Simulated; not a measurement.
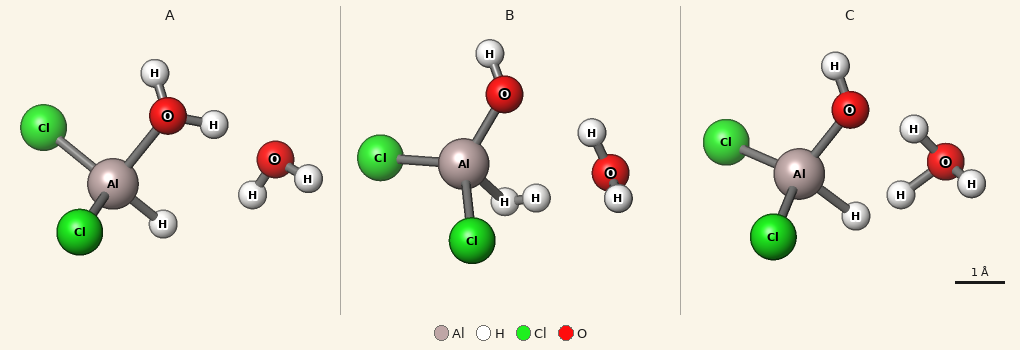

Three geometries of AlH₅O₂Cl₂: a saddle point and the two minima that it joins, in shuffled order. A ball-and-stick model, seen face on. Sticks join atoms that are closer than about 1.2 times the sum of their covalent radii (a little more with hydrogen).

Stationary points at PBE0-D4/def2-TZVP, single-point energies with CCSD(T)/CBS (def2-TZVPP where no basis is named). The energies are electronic, without zero-point or thermal terms, and both ends are the minima reached downhill from the saddle, with any fragments still in contact. CCSD(T)/CBS stands for a frozen-core estimate: MP2 correlation extrapolated from def2-TZVPP and def2-QZVPP, CCSD(T) minus MP2 from the smaller set.

Question: Which frame is the transition state, what reaction does it lead through, and what barrier is to be expected?

Answer: Frame C is the saddle point. Counted by bonded pieces, A holds AlH₃Cl₂O + H₂O and B holds AlHCl₂O + H₂ + H₂O. From A over the saddle to B, bonds form: H–H (1.95 → 1.05 → 0.77 Å), H–O (1.60 → 1.06 → 0.97 Å). Bonds break: Al–H (1.60 → 1.71 → 2.03 Å), H–O (1.00 → 1.43 → 1.97 Å), H–O (0.97 → 1.19 → 2.04 Å). The saddle has one imaginary mode, 727i cm⁻¹. With CCSD(T)/CBS the barrier is 14.9 kcal/mol from A and 12.9 kcal/mol from B, and B lies 2.0 kcal/mol above A.

Time and hardware: 3 of the runs behind this (PBE0-D4/def2-TZVP vibrational analysis; inputs of 10 atoms) needed 1.7 to 1.8 min of wall time each, on 8 threads of virtual AMD Turin. Launch command: `dft run in.yaml --threads 8 --pin off --events-out ev --progress --plain --max-ram 19148MiB`. The hosts were shared, so the times are rough. The program was a development build.
